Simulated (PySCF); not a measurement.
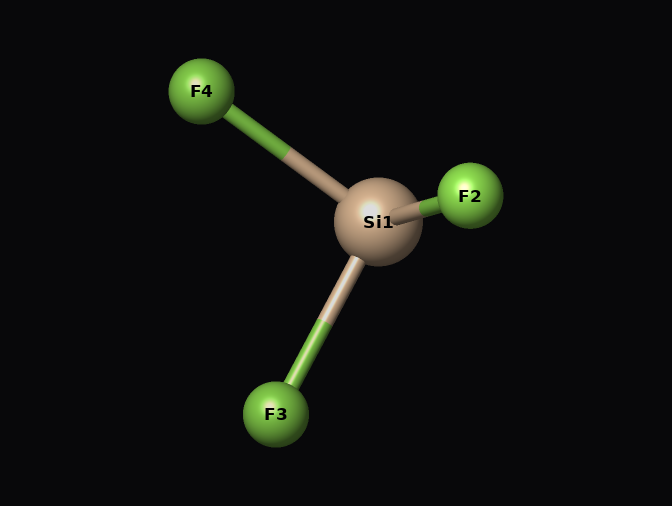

The species has charge −1 and is a spin singlet. The geometry was computed by an optimisation with PBE0-D3(BJ)/def2-SVP. No frequency run is at hand to confirm it as a minimum. Properties computed with B3LYP/pcJ-1 indirect spin-spin coupling, non-relativistic, gas phase (PySCF 2.14.0). Isotopes: 19F, 29Si.

Give the spin–spin coupling constants of these pairs, with the number of bonds between them: Si1/F4, Si1/F2, Si1/F3, F2/F3, F2/F4, F3/F4.

```
   pair  bonds apart  J (Hz)
Si1, F4            1   606.3
Si1, F2            1   606.8
Si1, F3            1   606.0
 F2, F3            2   −80.2
 F2, F4            2   −79.6
 F3, F4            2   −79.3
```

Density functionals are unreliable for couplings to fluorine, so those rows may be far off.

Time and hardware: the B3LYP/pcJ-1 indirect spin-spin coupling run behind this (4 atoms in its input) took 4.3 s of wall time on one thread (processor not recorded).
